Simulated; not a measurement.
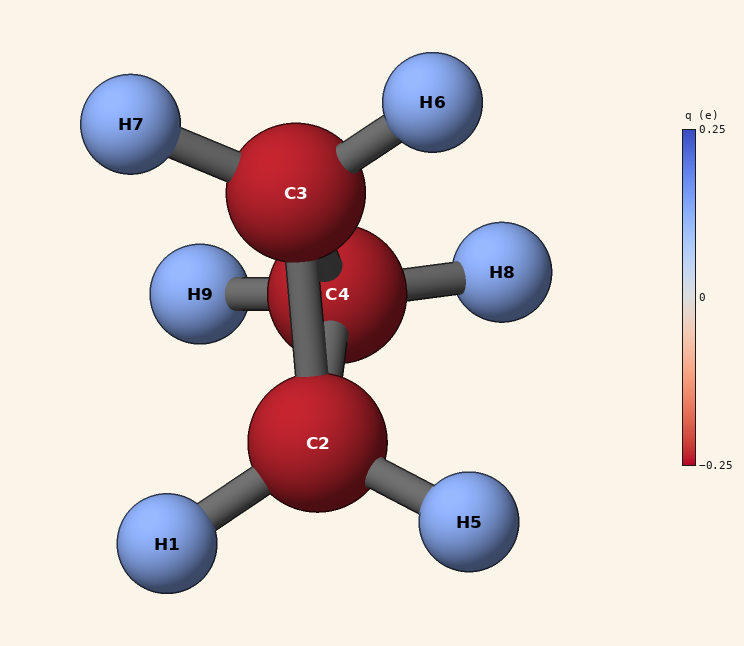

Atoms are coloured by their Mulliken charges. The computed structure is the end point of a PBE0-D4/def2-TZVP optimisation. Level of theory: RKS PBE0-D4/def2-TZVP.

Give the Mulliken charges atom by atom.

```
atom  value (e)
  H1       0.12
  C2      −0.24
  C3      −0.24
  C4      −0.24
  H5       0.12
  H6       0.12
  H7       0.12
  H8       0.12
  H9       0.12
```

Mulliken values depend strongly on the basis set and can even reverse the polarity of a bond.

Time and hardware: the PBE0-D4/def2-TZVP vibrational analysis behind this (9 atoms in its input) needed 29 s of wall time on 4 threads (processor not recorded). The program was a development build.
